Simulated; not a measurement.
## The honeycomb AlN bilayer (AB) under a gate

How does the honeycomb AlN bilayer (AB) take up charge from its gate?

Program: an electronic-structure code. Level of theory: plane-wave DFT, PBE-D3(BJ), built-in PAW. Results are calculated unless marked as measured.

### 1. Set-up

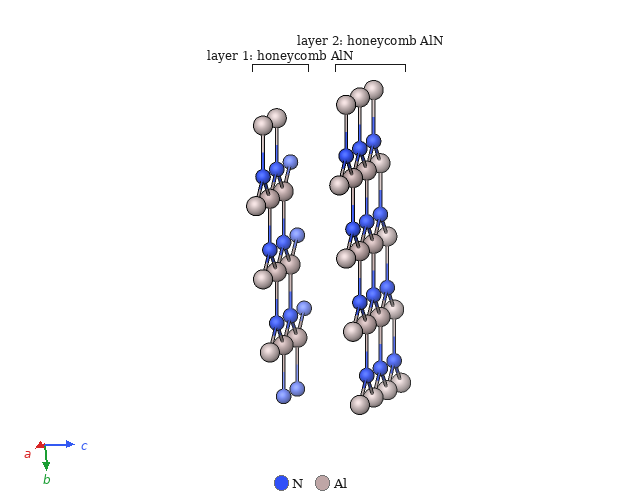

The cell as given, from the side, with the c axis across the page (nitrogen blue, aluminium light grey). 2×3×1 cells are drawn. Some periodic images of atoms are drawn too.

The cell holds 4 atoms: 2 N and 2 Al. Cell: a = 3.130 Å, b = 3.130 Å, c = 37.400 Å, α = 90.0°, β = 90.0°, γ = 120.0°. Regions: layer 1: honeycomb AlN, 2 atoms (1 N and 1 Al); layer 2: honeycomb AlN, 2 atoms (1 N and 1 Al). Vacuum lies along c.

### 2. Relaxation

The starting cell is a guess, so the in-plane lattice and the atoms are relaxed first, with the slab cut off from its images along the normal.

Contents of input.yaml:

```yaml
crystal:
  lattice:
    - [3.13, 0.0, 0.0]
    - [-1.565, 2.7106595138, 0.0]
    - [0.0, 0.0, 37.3999999994]
  atoms:
    - { symbol: "N", position: [0.6666666667, 0.3333333333, 0.4572192513] }
    - { symbol: Al, position: [0.3333333333, 0.6666666667, 0.4572192513] }
    - { symbol: "N", position: [0.0, 0.0, 0.5427807487] }
    - { symbol: Al, position: [0.6666666667, 0.3333333333, 0.5427807487] }
  periodic: [true, true, false]
kpoints:
  mp_grid: { grid: [12, 12, 1] }
hamiltonian:
  xc: pbe
  dispersion: d3bj
scf:
  occupations: { method: fermi_dirac, width: 0.05 }
  convergence: { dr2_threshold: 1.0e-09 }
relax:
  f_tol: 0.004
  max_steps: 90
  cell: {}
output:
  write_potential: true
  write_density: true
  volumetric_format: npy
```

Launch:

```console
$ dft run input.yaml --threads 4 --pin off --max-ram 8192MiB --backend cpu --events-out ev --progress --plain --runs-dir out
```

Numbers of over 12 decimals in the logs are rounded to 6 here.

Output:

```text
Warning: relax.cell: scf.convergence.dr2_threshold = 1e-9 eV is looser than the 2.29568411292e-10 eV advised for a relaxation that steers and ends on the stress (1e-10 eV for each atom of the cell: 4, times the square of relax.cell.stress_2d_tol = 0.05 N/m over 13.2 Å (the atoms' height at the walk's start and 5 Å past either face), 3.788e-2 GPa, over a crystal's default 0.05). What an SCF threshold leaves in a stress goes as its square root, and in the free energy as the threshold itself, and one threshold admits the most on a small cell: [figures from the program's tests cut] Set scf.convergence.dr2_threshold to 2.29568411292e-10 eV or tighter. [rest of the remark cut]
Engine: dft, aarch64-unknown-linux-gnu
Pseudopotentials: kind: paw
Pseudopotential: N, paw, valence charge 5, recommended cutoff 420 eV (normal), N.paw
Pseudopotential: Al, paw, valence charge 3, recommended cutoff 420 eV (normal), Al.paw
Functional definition: PBE
  parameter kappa = 0.804
  parameter beta = 0.066725
  exchange = pbe_x(kappa = kappa, mu = beta*pi^2/3)
  correlation = pbe_c(beta = beta)
Crystal: 4 atoms, lattice volume = 317.315 Å³
Basis set: ecut = 420 eV, 6125 PW (Γ), exchange–correlation on 48×48×500 points (8 copies of the dense FFT grid, shifted against one another)
Bands: 12, of which v1, the nominal top of the filled ones, is band 8 counted from 1 (7 counted from 0)
Symmetry: 6 space group operations
Space group: P3m1 (ITA 156), of the structure as read, at distance tolerance 6.8e-5 Å
k-points: 19 of 144 (time reversal used)
Non-local potential: N, projectors of the file, l = 0: 2, l = 1: 2, l = 2: 1
Non-local potential: Al, projectors of the file, l = 0: 2, l = 1: 2, l = 2: 1
PAW form: soft (Blöchl's): semilocal exchange-correlation on the pseudo side does not see the compensation charge
PAW one-centre angular grid: N, 110 points (default); XC on 64 Gauss nodes
PAW one-centre angular grid: Al, 110 points (default); XC on 64 Gauss nodes
Initial density: superposition of atomic densities (neutral atoms: chi_scale 0, normalization atom), corrected by the library's trained network
Initial wavefunctions: pseudopotential atomic-orbital guess
Functional: x = pbe(κ = 0.804, μ = 0.219515), c = pbe(β = 0.066725)
SCF iter   1: F=—  HF=-1847.130409 eV  |F-HF|=—  |Δ(HF+E_count)|=         —  Δρ=1.01e-3  dr2=1.73e-2  ethr=1.77e-3  ⟨swp⟩=10.9  Hψ=2353  notcnv=0
preconditioner: auto → Resta (q_TF=auto, 1.658 Å⁻¹)  ε∞=1.6  [insulator: Δε(μ)=2.635 eV  Ē_g=10.658 eV  σ=0.050 eV  W_gap=1.00  n_scr=18 (ndim 8)  ℏωp=8.3 eV  f_vac=0.783  D(μ)=0.00/eV (n_scr^D=0)  ε∞_Penn≈1.6  vacuum switching on, ρ_ref=8.2e-3 e/Å³]
SCF iter   2: F=—  HF=-1847.128405 eV  |F-HF|=—  |Δ(HF+E_count)|=   2.00e-3  Δρ=6.62e-4  dr2=2.34e-3  ethr=1.08e-4  ⟨swp⟩=3.7  Hψ=610  notcnv=0
SCF iter   3: F=—  HF=-1847.128427 eV  |F-HF|=—  |Δ(HF+E_count)|=   2.20e-5  Δρ=3.07e-4  dr2=2.74e-4  ethr=1.46e-5  ⟨swp⟩=3.3  Hψ=450  notcnv=0  defer=1
SCF iter   4: F=—  HF=-1847.128696 eV  |F-HF|=—  |Δ(HF+E_count)|=   2.69e-4  Δρ=1.51e-4  dr2=8.22e-5  ethr=1.71e-6  ⟨swp⟩=2.9  Hψ=474  notcnv=0
SCF iter   5: F=—  HF=-1847.128534 eV  |F-HF|=—  |Δ(HF+E_count)|=   1.62e-4  Δρ=2.65e-5  dr2=2.26e-6  ethr=5.14e-7  ⟨swp⟩=3.1  Hψ=459  notcnv=0
SCF iter   6: F=—  HF=-1847.128528 eV  |F-HF|=—  |Δ(HF+E_count)|=   6.15e-6  Δρ=1.10e-5  dr2=2.67e-7  ethr=1.41e-8  ⟨swp⟩=3.2  Hψ=495  notcnv=0
SCF iter   7: F=—  HF=-1847.128493 eV  |F-HF|=—  |Δ(HF+E_count)|=   3.50e-5  Δρ=3.30e-6  dr2=2.21e-8  ethr=1.67e-9  ⟨swp⟩=2.8  Hψ=424  notcnv=0
SCF iter   8: F=—  HF=-1847.128493 eV  |F-HF|=—  |Δ(HF+E_count)|=   8.26e-8  Δρ=5.72e-7  dr2=1.10e-9  ethr=1.38e-10  ⟨swp⟩=2.8  Hψ=445  notcnv=0
SCF iter   9: F=-1847.128493 eV  HF=-1847.128493 eV  |F-HF|=2.68e-11  |Δ(HF+E_count)|=   3.88e-9  Δρ=3.25e-7  dr2=3.50e-10  ethr=6.25e-12  ⟨swp⟩=10.2  Hψ=1579  notcnv=0
SCF 1 converged in 9 iterations: F = -1847.128493 eV  dr2 = 3.50e-10
  greatest PAW one-centre occupation: 0.791 electrons in one spin orbital (limit 2), on the N atom at site 0 (counted from 0), in its partial waves of l = 0
relax step   1: F+E_penalty+E_count = -1847.12849320 eV  Δ(F+E_penalty+E_count) = +0.000e0 eV  max|allowed force component| = 3.249e-1 eV/Å  Δτ_max = 0.0000 Å  P = -0.718 N/m  Ω = 317.315 Å³  fix = [c, alpha, beta]  reactions: c -0.000 N/m  (9 SCF iters, accepted)
Crystal: 4 atoms, lattice volume = 316.821 Å³
Initial density: handed on by an earlier stage of this run
Initial wavefunctions: those handed on with the density
SCF iter   1: F=—  HF=-1847.306706 eV  |F-HF|=—  |Δ(HF+E_count)|=         —  Δρ=8.90e-3  dr2=5.06e-1  ethr=3.10e-3  ⟨swp⟩=11.8  Hψ=2168  notcnv=0
preconditioner: auto → Resta (q_TF=auto, 1.659 Å⁻¹)  ε∞=1.6  [insulator: Δε(μ)=2.791 eV  Ē_g=11.005 eV  σ=0.050 eV  W_gap=1.00  n_scr=18 (ndim 8)  ℏωp=8.3 eV  f_vac=0.809  D(μ)=0.00/eV (n_scr^D=0)  ε∞_Penn≈1.6  vacuum switching on, ρ_ref=8.8e-3 e/Å³]
SCF iter   2: F=—  HF=-1847.189200 eV  |F-HF|=—  |Δ(HF+E_count)|=   1.18e-1  Δρ=2.96e-3  dr2=4.84e-2  ethr=3.10e-3  ⟨swp⟩=3.6  Hψ=636  notcnv=0
SCF iter   3: F=—  HF=-1847.187897 eV  |F-HF|=—  |Δ(HF+E_count)|=   1.30e-3  Δρ=1.83e-3  dr2=1.11e-2  ethr=3.03e-4  ⟨swp⟩=4.5  Hψ=677  notcnv=0
SCF iter   4: F=—  HF=-1847.191915 eV  |F-HF|=—  |Δ(HF+E_count)|=   4.02e-3  Δρ=1.29e-3  dr2=1.15e-2  ethr=6.95e-5  ⟨swp⟩=4.1  Hψ=612  notcnv=0
SCF iter   5: F=—  HF=-1847.190514 eV  |F-HF|=—  |Δ(HF+E_count)|=   1.40e-3  Δρ=2.59e-4  dr2=1.95e-4  ethr=6.95e-5  ⟨swp⟩=2.9  Hψ=465  notcnv=0
SCF iter   6: F=—  HF=-1847.190617 eV  |F-HF|=—  |Δ(HF+E_count)|=   1.03e-4  Δρ=7.05e-5  dr2=1.84e-5  ethr=1.22e-6  ⟨swp⟩=3.0  Hψ=462  notcnv=0
SCF iter   7: F=—  HF=-1847.190333 eV  |F-HF|=—  |Δ(HF+E_count)|=   2.84e-4  Δρ=1.97e-5  dr2=7.19e-7  ethr=1.15e-7  ⟨swp⟩=3.2  Hψ=450  notcnv=0
SCF iter   8: F=—  HF=-1847.190295 eV  |F-HF|=—  |Δ(HF+E_count)|=   3.80e-5  Δρ=4.15e-6  dr2=6.01e-8  ethr=4.49e-9  ⟨swp⟩=2.7  Hψ=421  notcnv=0
SCF iter   9: F=—  HF=-1847.190295 eV  |F-HF|=—  |Δ(HF+E_count)|=   2.19e-8  Δρ=1.29e-6  dr2=6.39e-9  ethr=3.76e-10  ⟨swp⟩=2.7  Hψ=436  notcnv=0
SCF iter  10: F=—  HF=-1847.190295 eV  |F-HF|=—  |Δ(HF+E_count)|=   2.71e-9  Δρ=8.96e-7  dr2=2.29e-9  ethr=6.25e-12  ⟨swp⟩=11.3  Hψ=1758  notcnv=0
SCF iter  11: F=-1847.190295 eV  HF=-1847.190295 eV  |F-HF|=8.19e-12  |Δ(HF+E_count)|=   1.19e-9  Δρ=2.79e-7  dr2=2.24e-10  ethr=6.25e-12  ⟨swp⟩=9.0  Hψ=1400  notcnv=0
SCF 2 converged in 11 iterations: F = -1847.190295 eV  dr2 = 2.24e-10
  greatest PAW one-centre occupation: 0.792 electrons in one spin orbital (limit 2), on the N atom at site 0 (counted from 0), in its partial waves of l = 0
[...]
SCF iter   9: F=—  HF=-1847.186427 eV  |F-HF|=—  |Δ(HF+E_count)|=   2.72e-8  Δρ=2.26e-6  dr2=2.25e-8  ethr=2.18e-9  ⟨swp⟩=2.9  Hψ=428  notcnv=0
SCF iter  10: F=-1847.186427 eV  HF=-1847.186427 eV  |F-HF|=1.46e-10  |Δ(HF+E_count)|=   6.46e-9  Δρ=3.12e-7  dr2=1.91e-10  ethr=6.25e-12  ⟨swp⟩=10.1  Hψ=2029  notcnv=0
SCF 3 converged in 10 iterations: F = -1847.186427 eV  dr2 = 1.91e-10
relax step   3: F+E_penalty+E_count = -1847.18642725 eV  Δ(F+E_penalty+E_count) = +3.868e-3 eV  max|allowed force component| = 2.852e-1 eV/Å  Δτ_max = 0.1944 Å  P = +0.675 N/m  Ω = 318.290 Å³  energy of the carried Pulay correction = -3.890e-4 eV  fix = [c, alpha, beta]  (10 SCF iters, rejected (line search))
[...]
relax step   4: F+E_penalty+E_count = -1847.20368510 eV  Δ(F+E_penalty+E_count) = -1.339e-2 eV  max|allowed force component| = 4.126e-2 eV/Å  Δτ_max = 0.0762 Å  P = +0.164 N/m  Ω = 317.498 Å³  energy of the carried Pulay correction = -7.320e-5 eV  fix = [c, alpha, beta]  reactions: c +0.000 N/m  (11 SCF iters, accepted)
[...]
relax step   5: F+E_penalty+E_count = -1847.20479754 eV  Δ(F+E_penalty+E_count) = -1.112e-3 eV  max|allowed force component| = 6.189e-2 eV/Å  Δτ_max = 0.0354 Å  P = -0.042 N/m  Ω = 318.148 Å³  energy of the carried Pulay correction = -3.322e-4 eV  fix = [c, alpha, beta]  reactions: c -0.000 N/m  (9 SCF iters, accepted)
[...]
relax step   6: F+E_penalty+E_count = -1847.20508065 eV  Δ(F+E_penalty+E_count) = -2.831e-4 eV  max|allowed force component| = 1.624e-2 eV/Å  Δτ_max = 0.0096 Å  P = +0.018 N/m  Ω = 318.116 Å³  energy of the carried Pulay correction = -3.197e-4 eV  fix = [c, alpha, beta]  reactions: c +0.000 N/m  (7 SCF iters, accepted)
[...]
relax step   7: F+E_penalty+E_count = -1847.20510591 eV  Δ(F+E_penalty+E_count) = -2.526e-5 eV  max|allowed force component| = 2.924e-4 eV/Å  Δτ_max = 0.0030 Å  P = -0.005 N/m  Ω = 318.125 Å³  energy of the carried Pulay correction = -3.231e-4 eV  fix = [c, alpha, beta]  reactions: c -0.000 N/m  (7 SCF iters, accepted)
Initial wavefunctions: pseudopotential atomic-orbital guess (no wavefunctions were taken with the density)
iter 1 solved again at ethr=5.94e-7 eV; its pass at ethr=3.10e-3 eV (dr2=9.50e-5 eV) is discarded
SCF iter   1: F=—  HF=-1847.205698 eV  |F-HF|=—  |Δ(HF+E_count)|=         —  Δρ=6.08e-6  dr2=1.79e-8  ethr=5.94e-7  ⟨swp⟩=5.2  Hψ=3512  notcnv=0
eigensolver tolerance schedule: the retry pair's looser diagonalisation over-reported the residual by 5307.55 of it (diagonalisation noise at an unbounded share of the residual, at the tolerance the schedule requests for it); recorded, not acted on — ethr = c·dr2/N_el stays at c = 1.0e-1
preconditioner: auto → Resta (q_TF=auto, 1.658 Å⁻¹)  ε∞=1.6  [insulator: Δε(μ)=2.648 eV  Ē_g=10.927 eV  σ=0.050 eV  W_gap=1.00  n_scr=18 (ndim 8)  ℏωp=8.3 eV  f_vac=0.802  D(μ)=0.00/eV (n_scr^D=0)  ε∞_Penn≈1.6  vacuum switching on, ρ_ref=8.7e-3 e/Å³]
SCF iter   2: F=—  HF=-1847.205414 eV  |F-HF|=—  |Δ(HF+E_count)|=   2.84e-4  Δρ=2.72e-6  dr2=6.42e-9  ethr=1.12e-10  ⟨swp⟩=4.6  Hψ=739  notcnv=0
SCF iter   3: F=—  HF=-1847.205415 eV  |F-HF|=—  |Δ(HF+E_count)|=   1.64e-6  Δρ=1.36e-6  dr2=1.06e-9  ethr=4.01e-11  ⟨swp⟩=2.2  Hψ=364  notcnv=0
iter 4 met the thresholds in force, and the SCF goes on: an eigenvalue changes by 5.14 meV, over its tolerance of 1.11 meV (output.eigenvalues, Limitations)
SCF iter   4: F=-1847.205416 eV  HF=-1847.205416 eV  |F-HF|=4.66e-8  |Δ(HF+E_count)|=   9.53e-7  Δρ=2.76e-7  dr2=4.06e-10  ethr=6.25e-12  ⟨swp⟩=18.6  Hψ=2208  notcnv=0
SCF iter   5: F=-1847.205416 eV  HF=-1847.205416 eV  |F-HF|=1.13e-9  |Δ(HF+E_count)|=   4.58e-8  Δρ=9.59e-8  dr2=4.43e-11  ethr=2.54e-12  ⟨swp⟩=8.6  Hψ=1606  notcnv=0
SCF 8 converged in 5 iterations: F = -1847.205416 eV  dr2 = 4.43e-11
relax step   8: F+E_penalty+E_count = -1847.20541628 eV  Δ(F+E_penalty+E_count) = -3.104e-4 eV  max|allowed force component| = 2.694e-4 eV/Å  Δτ_max = 0.0000 Å  P = +0.002 N/m  Ω = 318.125 Å³  fix = [c, alpha, beta]  reactions: c +0.000 N/m  stress off target by 2.30e-3 N/m on what of the cell is left free  SCF on the basis re-selected at this cell (its energy is not comparable with the rows above)  (5 SCF iters)
basis re-selected at this cell: Δ(F+E_penalty+E_count) = -3.104e-4 eV, ΔP = +0.007 N/m vs the last step (what re-selecting the basis moved, of the pressure what is left beyond the Pulay correction that the steps carried, after the strain that the cell walked since its last selection, with what the two solves' SCF thresholds leave and, on support functions, any second-order correction that the steps lacked; it is no m [...]
WARN: The output density's exchange-correlation potential varies sharply where the density is thin. Do not read a vacuum level from v_tot or v_xc, or from such a field of the output density. On a cell that repeats whose density bears no net charge and no dipole along the vacuum's axis use v_es (v_loc + v_h of the components); under efield.dipole_correction with no amplitude use v_es + v_field, which holds any externa [...]
SCF converged after 5 iterations
an eigenvalue changed by more than its tolerance at an iteration that met the thresholds in force, so the SCF went on 1 time: the last check found none over its tolerance
Free energy (F): -1847.205416 eV
Harris-Foulkes:  -1847.205416 eV  (|F-HF|=1.13e-9)
Internal energy: -1847.205416 eV  (E = F + TS)
E sigma→0 (E₀):  -1847.205416 eV
Fermi energy:    -3.935279 eV
--- Per-component energies (eV) ---
  E_band       = -166.856850
  E_kinetic    = 313.276744
  E_local      = -21480.226563  (includes V_loc(G=0)·N_el)
  E_nonlocal   = 111.830796
  E_hartree    = 10573.561221
  E_xc         = -201.136754
  E_vxc        = -212.377176  (∫ρ·V_xc dr)
  E_paw        = -1190.289871  (= ΣΔE_a)
  E_vpaw       = -46.483343  (= ΣTr[D̂ρ^β])
  E_aug_tail   = 0.000190  (compensation charges beyond the density's cutoff)
  E_ewald      = 10026.399230
  E_disp       = -0.620407  (pairwise vdW)
  E_smearing   = -0.000000  (= −TS)
  E_closure    = -0.000000  (closes the sum)
  Σ components = -1847.205416   (vs F -1847.205416, Δ=0.00e0)
--- Forces (eV/Å), atoms counted from 1 ---
  atom   1  N      0.00000000     0.00000000    -0.00026878
  atom   2  Al     0.00000000     0.00000000    -0.00001513
  atom   3  N      0.00000000     0.00000000     0.00013160
  atom   4  Al    -0.00000000    -0.00000000     0.00015491
  max |Σ_I F_I| component: 2.61e-6 eV/Å
--- 2D stress c σ (N/m, compression-positive) ---
        0.002297      -0.000000      -0.000000
       -0.000000       0.002297      -0.000000
       -0.000000      -0.000000       0.000000
  P = ½ c Tr σ = 0.0023 N/m
--- Band table (eV; the first three rows and the last of 19) ---
  k-point 0: bands = [... 4 lower, -6.7611, -6.4729, -5.9994, -5.9994, -2.6948, -0.9589 (-0.9590°), -0.3385, 0.0221]
  k-point 1: bands = [... 4 lower, -6.8217, -6.4669, -6.2156, -6.0520, -2.3989, -0.8189 (-0.8190°), -0.1958, 0.1712]
  k-point 2: bands = [... 4 lower, -7.2137, -6.9806, -6.1908, -6.0419, -1.7668 (-1.7668°), -0.4601 (-0.4601°), 0.2077, 0.5645]
  k-point 18: bands = [... 4 lower, -9.2775, -8.8102, -6.2752, -5.3501, -0.6478, 1.4563, 1.7786, 2.7740]
  ° read free of the cell's end (the report's vacuum.weakly_bound_levels)
--- Relaxed structure (7 steps of the walk, 6 accepted, 1 SCFs on fresh bases) ---
  F+E_penalty+E_count = -1847.20541628 eV   max|allowed force component| = 2.694e-4 eV/Å   (the final SCF, on the basis selected at the relaxed cell)
  cell:  # Å, volume = 318.1249 Å³
    - [3.133991, 0, 0]
    - [-1.566995, 2.714116, 0]
    - [0, 0, 37.3999999994]
  atoms:
    - { symbol: N, position: [0.666667, 0.333333, 0.463743] }
    - { symbol: Al, position: [0.333333, 0.666667, 0.464694] }
    - { symbol: N, position: [-2.838147874077418e-17, -1.850371707600889e-17, 0.536842] }
    - { symbol: Al, position: [0.666667, 0.333333, 0.534720] }
```

The job ended after 18 s (4 threads of Arm Neoverse V1, shared host; peak memory 0.55 GiB).

The steps of the relaxation:

| step | energy less that of the first step (eV) | largest force component (eV/Å) | volume (Å³) |
| --- | --- | --- | --- |
| 1 | 0.0000 | 0.3249 | 317.32 |
| 2 | -0.0618 | 0.1264 | 316.82 |
| 3 | -0.0579 | 0.2852 | 318.29 |
| 4 | -0.0752 | 0.0413 | 317.50 |
| 5 | -0.0763 | 0.0619 | 318.15 |
| 6 | -0.0766 | 0.0162 | 318.12 |
| 7 | -0.0766 | 0.0003 | 318.12 |
| 8* | -0.0769 | 0.0003 | 318.12 |

Relaxation steps marked * repeat the geometry before them on a plane-wave basis chosen anew for their cell, so energy and pressure can jump there. Relaxation step 3 was tried and not accepted.

The run keeps the 6 symmetry operations that it works with, so distortions that break them were not tested.

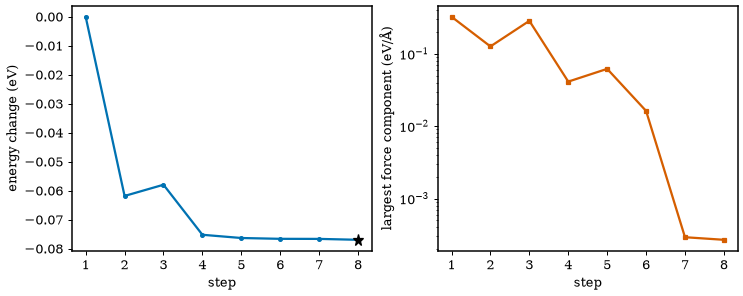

Energy and largest force along the relaxation. Stars mark steps on a basis chosen anew.

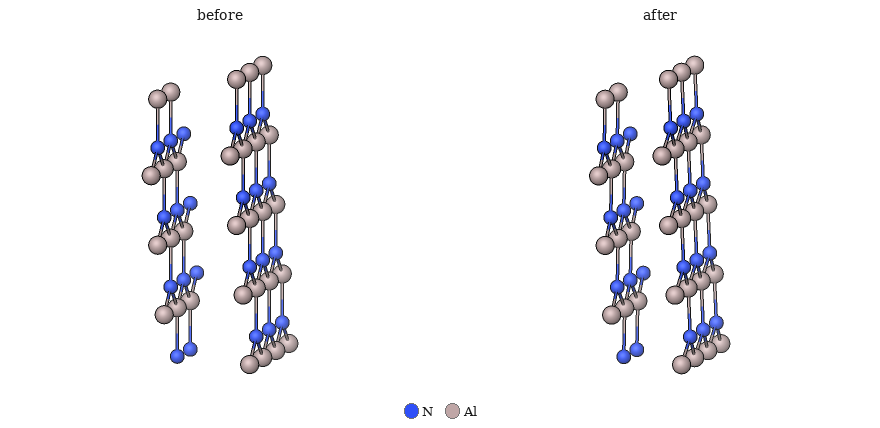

Before and after, at one scale.

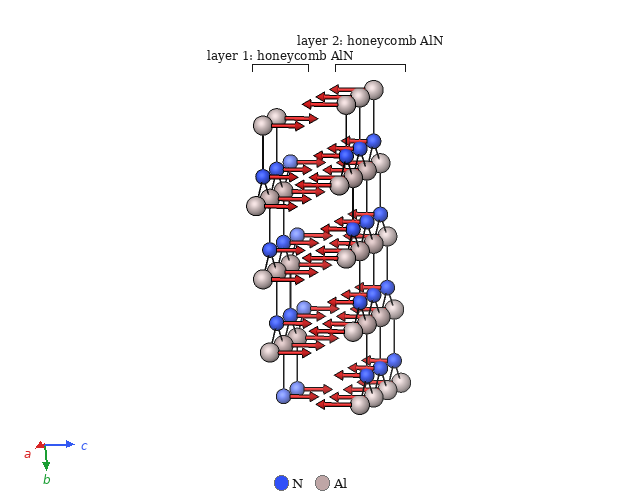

Displacements in the relaxation, exaggerated, measured against the changing cell; the longest in the cell stands for 0.30 Å. 2×3×1 cells are drawn. Some periodic images of atoms are drawn too.

| cell as run | before | after | change |
| --- | --- | --- | --- |
| a (Å) | 3.130 | 3.134 | +0.1 % |
| b (Å) | 3.130 | 3.134 | +0.1 % |

The atoms that moved most (Å, along periodic axes as changes of fractional coordinates times the final cell, across vacuum about the mean position):

| atom | dx | dy | dz | length |
| --- | --- | --- | --- | --- |
| Al4 | 0.000 | 0.000 | -0.301 | 0.301 |
| Al2 | 0.000 | 0.000 | 0.280 | 0.280 |
| N1 | 0.000 | 0.000 | 0.244 | 0.244 |
| N3 | 0.000 | 0.000 | -0.222 | 0.222 |

Final coordinates:

```xyz
4
Lattice="3.1340 0.0000 0.0000 -1.5670 2.7141 0.0000 0.0000 0.0000 37.4000" Properties=species:S:1:pos:R:3
N     1.5670    0.9047   17.3440
Al    0.0000    1.8094   17.3796
N     0.0000    0.0000   20.0779
Al    1.5670    0.9047   19.9985
```

This step gave:

```yaml
gap_on_the_k_mesh: 2.648 eV
```

The lattice constant a goes from 3.130 to 3.134 Å.

[end of part 1 of 4]

[Logs are printed without paths, hosts, clocks, repeated set-up lines and the standing remarks that a program may print on its own settings, such as how far it seeks lower states.]

[Hosts, paths, dates, database ids (printed as entryN), source tags and the programs' standing remarks are cut or masked in the printed files.]

[Maps of the electrostatic potential energy from the program leave out the sawtooth potential of an applied field or a dipole correction, so their vacuum need not be flat; planar profiles and work functions include it.]
